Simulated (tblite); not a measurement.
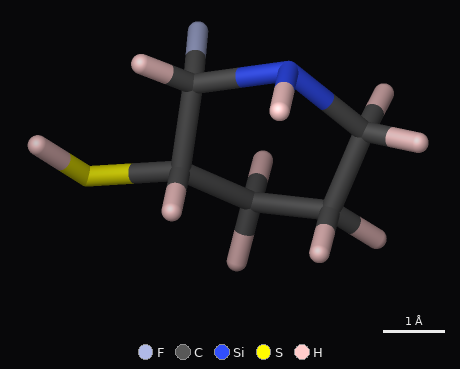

C5H10FSSi (multiplicity 2), before the relaxation. Style: stick. Shown from a free direction.

Method: GFN2-xTB geometry optimisation, gas phase in tblite.

```xyz
18

F     0.8902   -0.1383    2.1191
C     0.7758    0.7679    1.0878
Si   -0.9983    1.3599    1.1026
C    -1.9188   -0.0564    0.2554
C    -1.1685   -0.6455   -0.9333
C     0.2676   -1.0866   -0.6268
C     1.1892    0.0940   -0.2315
S     2.9230   -0.5149   -0.1231
H     1.4479    1.6004    1.3335
H    -1.1198    2.5648    0.2349
H    -2.0723   -0.8569    1.0059
H    -2.9143    0.2724   -0.0498
H    -1.7321   -1.5079   -1.3060
H    -1.1421    0.0900   -1.7591
H     0.6654   -1.5659   -1.5221
H     0.2505   -1.8439    0.1810
H     1.1734    0.8394   -1.0299
H     3.4744    0.6339    0.2497
```

Q: Predict the outcome.

A: H16 moves most after the best rigid fit: 0.14 Å. By element the largest moves are H 0.14 Å, S 0.13 Å, Si 0.09 Å, C 0.06 Å, F 0.05 Å. Near-neighbour distances that change, for instance: C2–Si3 1.870 → 1.928 Å, C6–C7 1.549 → 1.524 Å, Si3–H10 1.490 → 1.469 Å, C2–C7 1.538 → 1.518 Å. Bond angles that change, for instance: C4–Si3–H10 107.8° → 113.9°, Si3–C2–C7 113.6° → 108.3°, Si3–C4–C5 113.5° → 109.3°. After 38 geometry steps the energy has fallen by 14.5 kJ/mol. The run took 0.48 s on 1 thread of Arm Neoverse N1, with other jobs on the host.

Step by step:

```tsv
step	E − E(0), kJ/mol
0	0.00
1	-5.22
2	-7.22
3	-8.71
4	-10.35
5	-11.44
6	-12.10
7	-12.48
8	-12.74
9	-12.97
10	-13.16
11	-13.32
13	-13.64
14	-13.80
16	-14.01
17	-14.09
19	-14.27
20	-14.33
22	-14.38
23	-14.39
25	-14.41
26	-14.42
28	-14.45
29	-14.46
31	-14.48
32	-14.48
34	-14.49
35	-14.49
37	-14.50
38	-14.50
```

The structure at the end:

```xyz
18

F     0.9106   -0.1807    2.1261
C     0.8006    0.7547    1.1087
Si   -1.0223    1.3751    1.0151
C    -1.9528   -0.0972    0.2562
C    -1.1676   -0.6278   -0.9464
C     0.2515   -1.0533   -0.5770
C     1.1578    0.1196   -0.2230
S     2.9032   -0.5094   -0.2535
H     1.5159    1.5479    1.3603
H    -1.0494    2.5868    0.1857
H    -2.0665   -0.9015    0.9859
H    -2.9571    0.1890   -0.0581
H    -1.6897   -1.4935   -1.3631
H    -1.1245    0.1362   -1.7279
H     0.6957   -1.5866   -1.4214
H     0.2261   -1.7406    0.2721
H     1.1025    0.8925   -0.9965
H     3.4570    0.5952    0.2449
```

After the run, drawn alike:

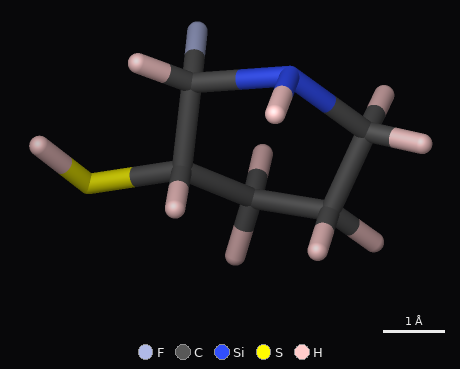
